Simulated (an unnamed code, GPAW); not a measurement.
# 1T-CdBr2 monolayer in an electric field, part 2 of 2

Wanted: the out-of-plane polarisability of 1T-CdBr2 monolayer.

GPAW 26.7.0 and the unnamed code; unnamed-code plane waves; layer without images along its normal, relaxation of atoms and in-plane cell (the session's first sound run).

So far. Step 2 (Relaxation): The relaxation lowered the energy of the cell by 1.44 eV.

## (3) The slab's potential

With the geometry fixed, the planar mean of the potential gives the vacuum level on each side.

This step: GPAW, PAW setups; slab in vacuum (GPAW 26.7.0).

The cell differs from the one that the last finished run ended in (c 28.138 → 19.127 Å).

File run.py:

```python
import json
import numpy as np
from ase import Atoms
from gpaw import GPAW, PW

slab = Atoms(
    ['Br', 'Cd', 'Br'],
    positions=[
        [2.03439, 1.17456, 8.00000],
        [0.00000, 0.00000, 9.56369],
        [0.00000, 2.34911, 11.12738]],
    cell=[[4.06878, -0.0, 0.0], [-2.03439, 3.52367, 0.0], [0.0, 0.0, 19.1274]],
    pbc=[True, True, False])

slab.calc = GPAW(mode=PW(400), xc='PBE', kpts={'size': (9, 9, 1), 'gamma': True},
                 occupations={'name': 'fermi-dirac', 'width': 0.05}, nbands='160%',
                 convergence={'density': 1e-05}, maxiter=200,
                 poissonsolver={'dipolelayer': 'xy'},
                 symmetry={'tolerance': 1e-3}, txt='slab.txt')
result = {}
energy = slab.get_potential_energy()
fermi = slab.calc.get_fermi_level()
v = slab.calc.get_electrostatic_potential().mean((0, 1)) - fermi
n = slab.calc.get_pseudo_density().mean((0, 1))
L = slab.cell[2, 2]
z = np.arange(len(v)) * L / len(v)
low, high = slab.positions[:, 2].min(), slab.positions[:, 2].max()
below, above = np.interp([low - 5.8, high + 5.8], z, v)
slopes = [np.interp(x, z, np.gradient(v, z)) for x in (low - 5.8, high + 5.8)]
eps = np.array([[slab.calc.get_eigenvalues(k, s) for k in range(len(slab.calc.get_ibz_k_points()))]
                for s in range(slab.calc.get_number_of_spins())]) - fermi
top, bottom = eps[eps < 0].max(), eps[eps > 0].min()
dipole = slab.get_dipole_moment()[2]
print(f'energy {energy:.4f} eV, Fermi level {fermi:.4f} eV, dipole {dipole:.5f} e A')
print(f'potential 5.8 A off the faces, from the Fermi level: lower {below:.4f} eV, upper {above:.4f} eV')
print(f'slope of the potential there: lower {slopes[0]:.5f}, upper {slopes[1]:.5f} eV/A')
print(f'nearest levels on the mesh: {top:.4f} and {bottom:.4f} eV')
print('magnetic moment', round(slab.get_magnetic_moment(), 3))
result.update(energy=energy, fermi=fermi, dipole=dipole, below=below, above=above, slopes=slopes, edges=[top, bottom],
              z=z.tolist(), v=v.tolist(), n=n.tolist(), positions=slab.positions.tolist(),
              forces=slab.get_forces(apply_constraint=False).tolist(), moments=slab.get_magnetic_moments().tolist())
json.dump(result, open('result.json', 'w'))
```

Launch:

```
$ OMP_NUM_THREADS=1 OPENBLAS_NUM_THREADS=1 python run.py
```

Log:

```text
energy -6.7089 eV, Fermi level -2.5889 eV, dipole -0.00032 e A
potential 5.8 A off the faces, from the Fermi level: lower 5.3700 eV, upper 5.3728 eV
slope of the potential there: lower 0.00002, upper -0.00002 eV/A
nearest levels on the mesh: -1.9338 and 1.2898 eV
magnetic moment 0.0
```

Numbers from this step:

```
dipole along the normal                    : -3.20e-4 e·Å
levels nearest the Fermi level on the mesh : -1.934, 1.290 eV from the Fermi level
upper work function                        : 5.373 eV
lower work function                        : 5.370 eV
upper ionisation energy                    : 7.307 eV
```

Table of electrostatic potential energy of an electron (without an applied field's), less the Fermi level, planar mean by z:

```csv
z (Å),"electrostatic potential energy of an electron (without an applied field's), less the Fermi level, planar mean (eV)"
0,5.37
1,5.37
2,5.37
3,5.37
4,5.37
5,5.37
6,5.30
7,3.69
8,-10.1
9,-3.80
10,-5.46
11,-9.56
12,2.88
13,5.27
14,5.37
15,5.37
16,5.37
17,5.37
18,5.37
19,5.37
```

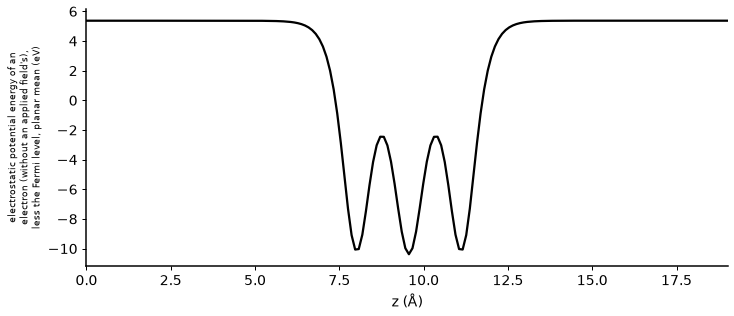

Electrostatic potential energy of an electron (without an applied field's), less the Fermi level, planar mean against z.

The pseudo valence density, planar mean by z:

```csv
z (Å),"pseudo valence density, planar mean (e/Å³)"
4,6.9e-6
5,1.7e-4
6,0.00404
7,0.0907
8,0.277
9,0.369
10,0.441
11,0.287
12,0.131
13,0.00595
14,2.5e-4
15,1.1e-5
```

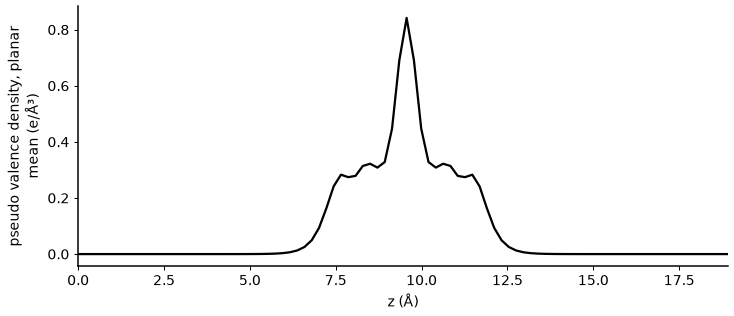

Pseudo valence density, planar mean, plotted against z.

The layer is gapped, so the Fermi level lies somewhere inside the gap, set by smearing and numerics, and these work functions are no property of the material; the band edges below the vacuum level are. The potential is flat to 2.4e-5 eV/Å where it is read, so the vacuum is wide enough. The geometry is the other program's minimum; here the largest force on a free atom is 0.0059 eV/Å.

## (4) Field on

A uniform field along the normal polarises the slab; the atoms stay fixed, so this is the electronic response alone.

Edit run.py of step 3 so:

```diff
@@ -4,2 +4,3 @@
 from gpaw import GPAW, PW
+from gpaw.external import ConstantElectricField
 
@@ -18,2 +19,3 @@
                  poissonsolver={'dipolelayer': 'xy'},
+                 external=ConstantElectricField(-0.2, [0, 0, 1]),
                  symmetry={'tolerance': 1e-3}, txt='slab.txt')
```

Log:

```text
energy -6.7161 eV, Fermi level -2.6904 eV, dipole -0.07245 e A
potential 5.8 A off the faces, from the Fermi level: lower 5.0164 eV, upper 5.9308 eV
slope of the potential there: lower 0.00003, upper -0.00001 eV/A
nearest levels on the mesh: -1.8281 and 1.3877 eV
magnetic moment 0.0
```

This step gave:

```
dipole along the normal                                         : -0.07245 e·Å
levels nearest the Fermi level on the mesh                      : -1.828, 1.388 eV from the Fermi level
potential below the slab, the applied field's own ramp left out : 5.016 eV from the Fermi level
potential above the slab, the applied field's own ramp left out : 5.931 eV from the Fermi level
```

Electrostatic potential energy of an electron (without an applied field's), less the Fermi level, planar mean against z:

```csv
z (Å),"electrostatic potential energy of an electron (without an applied field's), less the Fermi level, planar mean (eV)"
0,5.47
2,5.02
4,5.02
6,4.95
8,-10.2
10,-5.30
12,3.37
14,5.93
16,5.93
18,5.93
```

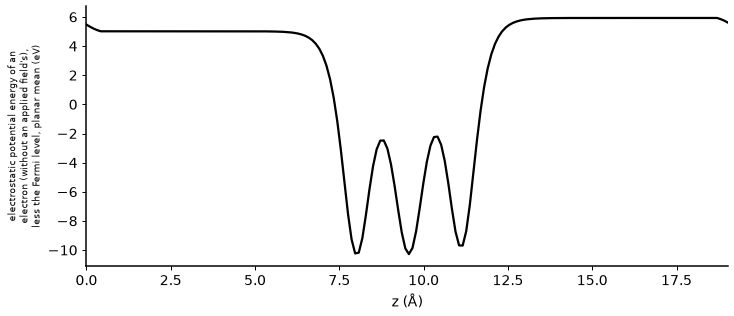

Electrostatic potential energy of an electron (without an applied field's), less the Fermi level, planar mean, plotted against z.

Force by atom:

```csv
atom,x (eV/Å),y (eV/Å),z (eV/Å),size
Br1,0.0000,0.0000,0.0494,0.0494
Cd2,0.0000,0.0000,-0.0894,0.0894
Br3,0.0000,0.0000,0.0402,0.0402
```

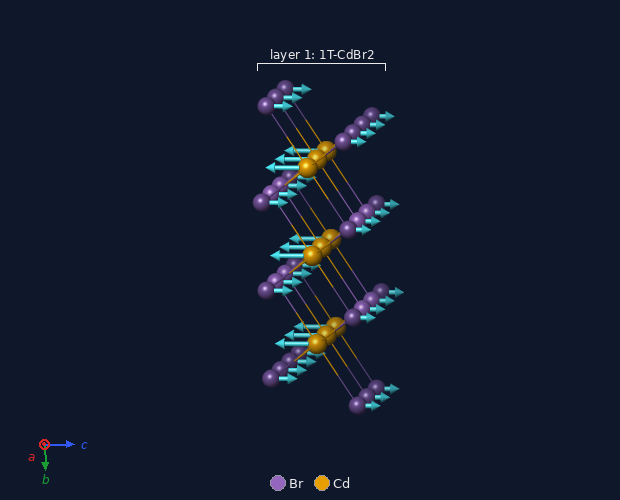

Force as arrows, the longest 0.0894 eV/Å. 2×2×1 cells are drawn. Some periodic images of atoms are drawn too.

The dipole is now -0.0724 e Å, against -3.2e-4 in the run without a field.

## (5) In a field

Edit run.py of step 4 so:

```diff
@@ -19,3 +19,3 @@
                  poissonsolver={'dipolelayer': 'xy'},
-                 external=ConstantElectricField(-0.2, [0, 0, 1]),
+                 external=ConstantElectricField(-0.1, [0, 0, 1]),
                  symmetry={'tolerance': 1e-3}, txt='slab.txt')
```

Log:

```text
energy -6.7107 eV, Fermi level -2.7283 eV, dipole -0.03622 e A
potential 5.8 A off the faces, from the Fermi level: lower 5.2824 eV, upper 5.7395 eV
slope of the potential there: lower 0.00002, upper -0.00002 eV/A
nearest levels on the mesh: -1.7933 and 1.4282 eV
magnetic moment 0.0
```

This step gave:

```yaml
dipole_along_the_normal: -0.03622 e·Å
levels_nearest_the_fermi_level_on_the_mesh: -1.793, 1.428 eV from the Fermi level
potential_below_the_slab_the_applied_field_s_own_ramp_left_out: 5.282 eV from the Fermi level
potential_above_the_slab_the_applied_field_s_own_ramp_left_out: 5.740 eV from the Fermi level
```

Table of electrostatic potential energy of an electron (without an applied field's), less the Fermi level, planar mean by z:

```csv
z (Å),"electrostatic potential energy of an electron (without an applied field's), less the Fermi level, planar mean (eV)"
0,5.51
2,5.28
4,5.28
6,5.21
8,-10.0
10,-5.29
12,3.21
14,5.73
16,5.74
18,5.74
```

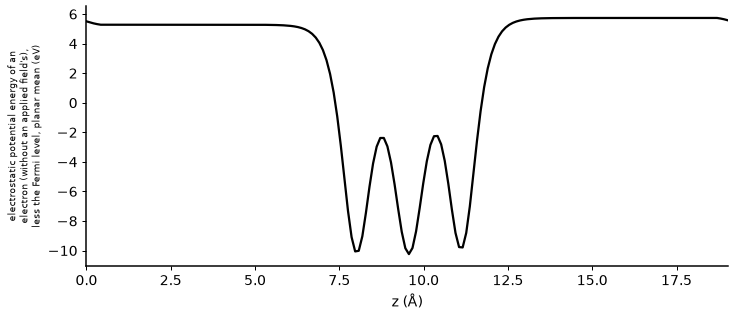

Electrostatic potential energy of an electron (without an applied field's), less the Fermi level, planar mean against z.

The dipole is now -0.0362 e Å, against -3.2e-4 in the run without a field.

## (6) Field on

Edit run.py of step 5 so:

```diff
@@ -19,3 +19,3 @@
                  poissonsolver={'dipolelayer': 'xy'},
-                 external=ConstantElectricField(-0.1, [0, 0, 1]),
+                 external=ConstantElectricField(-0.05, [0, 0, 1]),
                  symmetry={'tolerance': 1e-3}, txt='slab.txt')
```

Log:

```text
energy -6.7093 eV, Fermi level -2.7412 eV, dipole -0.01811 e A
potential 5.8 A off the faces, from the Fermi level: lower 5.4095 eV, upper 5.6381 eV
slope of the potential there: lower 0.00002, upper -0.00002 eV/A
nearest levels on the mesh: -1.7812 and 1.4418 eV
magnetic moment 0.0
```

Electrostatic potential energy of an electron (without an applied field's), less the Fermi level, planar mean against z:

```csv
z (Å),"electrostatic potential energy of an electron (without an applied field's), less the Fermi level, planar mean (eV)"
0,5.52
2,5.41
4,5.41
6,5.34
8,-9.96
10,-5.29
12,3.12
14,5.63
16,5.64
18,5.64
```

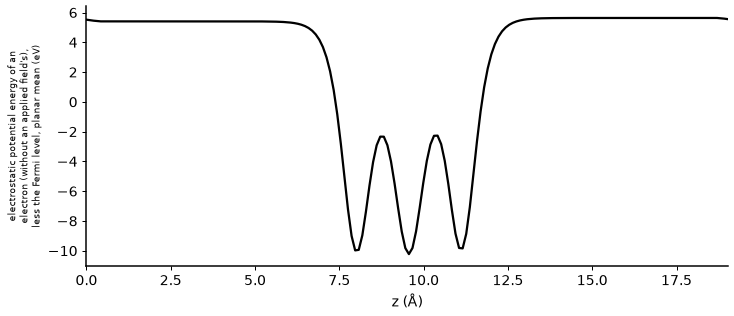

Electrostatic potential energy of an electron (without an applied field's), less the Fermi level, planar mean, plotted against z.

## (7) In a field

Edit run.py of step 6 so:

```diff
@@ -19,3 +19,3 @@
                  poissonsolver={'dipolelayer': 'xy'},
-                 external=ConstantElectricField(-0.05, [0, 0, 1]),
+                 external=ConstantElectricField(0.05, [0, 0, 1]),
                  symmetry={'tolerance': 1e-3}, txt='slab.txt')
```

Log:

```text
energy -6.7093 eV, Fermi level -2.7414 eV, dipole 0.01811 e A
potential 5.8 A off the faces, from the Fermi level: lower 5.6382 eV, upper 5.4096 eV
slope of the potential there: lower 0.00002, upper -0.00002 eV/A
nearest levels on the mesh: -1.7811 and 1.4420 eV
magnetic moment 0.0
```

## (8) In a field

Edit run.py of step 7 so:

```diff
@@ -19,3 +19,3 @@
                  poissonsolver={'dipolelayer': 'xy'},
-                 external=ConstantElectricField(0.05, [0, 0, 1]),
+                 external=ConstantElectricField(0.1, [0, 0, 1]),
                  symmetry={'tolerance': 1e-3}, txt='slab.txt')
```

Log:

```text
energy -6.7107 eV, Fermi level -2.7285 eV, dipole 0.03622 e A
potential 5.8 A off the faces, from the Fermi level: lower 5.7398 eV, upper 5.2826 eV
slope of the potential there: lower 0.00002, upper -0.00002 eV/A
nearest levels on the mesh: -1.7931 and 1.4285 eV
magnetic moment 0.0
```

The dipole is now 0.0362 e Å, against -3.2e-4 in the run without a field.

## (9) Field on

Edit run.py of step 8 so:

```diff
@@ -19,3 +19,3 @@
                  poissonsolver={'dipolelayer': 'xy'},
-                 external=ConstantElectricField(0.1, [0, 0, 1]),
+                 external=ConstantElectricField(0.2, [0, 0, 1]),
                  symmetry={'tolerance': 1e-3}, txt='slab.txt')
```

Log:

```text
energy -6.7161 eV, Fermi level -2.6912 eV, dipole 0.07245 e A
potential 5.8 A off the faces, from the Fermi level: lower 5.9316 eV, upper 5.0171 eV
slope of the potential there: lower 0.00001, upper -0.00003 eV/A
nearest levels on the mesh: -1.8273 and 1.3884 eV
magnetic moment 0.0
```

The electrostatic potential energy of an electron (without an applied field's), less the Fermi level, planar mean by z:

```csv
z (Å),"electrostatic potential energy of an electron (without an applied field's), less the Fermi level, planar mean (eV)"
0,5.47
1,5.93
2,5.93
3,5.93
4,5.93
5,5.93
6,5.85
7,4.20
8,-9.69
9,-3.61
10,-5.43
11,-9.70
12,2.58
13,4.92
14,5.01
15,5.02
16,5.02
17,5.02
18,5.02
19,5.30
```

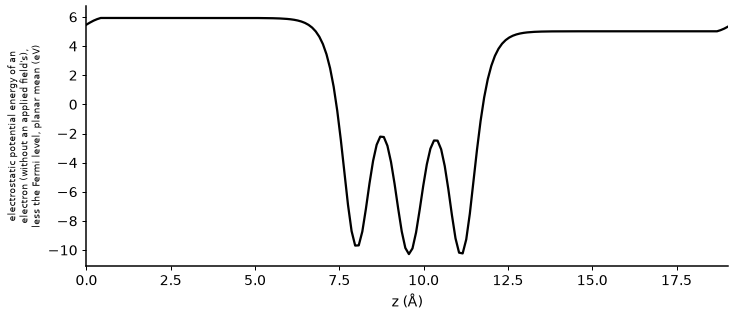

Electrostatic potential energy of an electron (without an applied field's), less the Fermi level, planar mean, plotted against z.

The dipole is now 0.0724 e Å, against -3.2e-4 in the run without a field.

## (10) In a field

Edit run.py of step 9 so:

```diff
@@ -19,3 +19,3 @@
                  poissonsolver={'dipolelayer': 'xy'},
-                 external=ConstantElectricField(0.2, [0, 0, 1]),
+                 external=ConstantElectricField(0.3, [0, 0, 1]),
                  symmetry={'tolerance': 1e-3}, txt='slab.txt')
```

Log:

```text
energy -6.7252 eV, Fermi level -2.6470 eV, dipole 0.10870 e A
potential 5.8 A off the faces, from the Fermi level: lower 6.1170 eV, upper 4.7450 eV
slope of the potential there: lower 0.00001, upper -0.00003 eV/A
nearest levels on the mesh: -1.8665 and 1.3397 eV
magnetic moment 0.0
```

The dipole is now 0.109 e Å, against -3.2e-4 in the run without a field.

## (11) The series

The members are put on one axis.

This step: induced dipole against applied field (GPAW 26.7.0).

The dipole along the normal by field:

```csv
field (V/Å),dipole along the normal (e·Å)
-0.200,-0.0724
-0.100,-0.0362
-0.050,-0.0181
0.000,-3.2e-4
0.050,0.0181
0.100,0.0362
0.200,0.0724
0.300,0.109
```

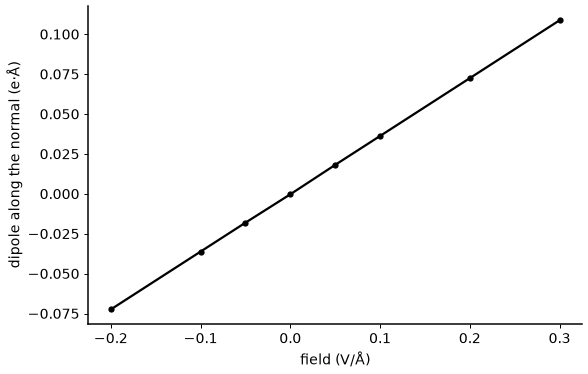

Dipole along the normal, plotted against field.

## (12) What came out

```json
{
 "work function, both faces (Fermi level placed in the gap by the smearing)": "5.37 eV",
 "ionisation energy from the upper face (highest filled level on the mesh)": "7.31 eV",
 "electron affinity from the upper face (lowest empty Kohn-Sham level on the mesh)": "4.08 eV",
 "dipole along the normal": "-3.2e-4 e Å",
 "induced dipole per field": "0.362 e Å per V/Å",
 "out-of-plane polarisability per area, α/(ε0 A)": "4.57 Å"
}
```

**Reading.** The field induces 0.362 e Å per V/Å, a polarisable thickness α/(ε0 A) of 4.57 Å beside 3.13 Å between the outermost nuclei. A perfect conductor would give the distance between its two image planes; a dielectric of thickness t gives t(1 - 1/ε). The levels nearest the Fermi level on the mesh lie 3.22 eV apart, so the slab is gapped there: the smearing puts the Fermi level inside the gap, and from either face the ionisation energy is the work function plus 1.9 eV. Both are Kohn-Sham levels on the mesh, and semilocal gaps are too small, so the affinity tends to come out too large and the ionisation energy too small. The induced dipole is linear in the field over this range. The small printed dipole stands for a step of 4.0 meV from the lower to the upper face, and the probes find 2.8 meV; values this small are near the numerical noise of both. The layer's cell and atoms come from the relaxation; spin-orbit coupling and temperature are left out.

[Logs are printed without paths, hosts, clocks, repeated set-up lines and the standing remarks that a program may print on its own settings, such as how far it seeks lower states.]

[Hosts, paths, dates, database ids (printed as entryN), source tags and the programs' standing remarks are cut or masked in the printed files.]
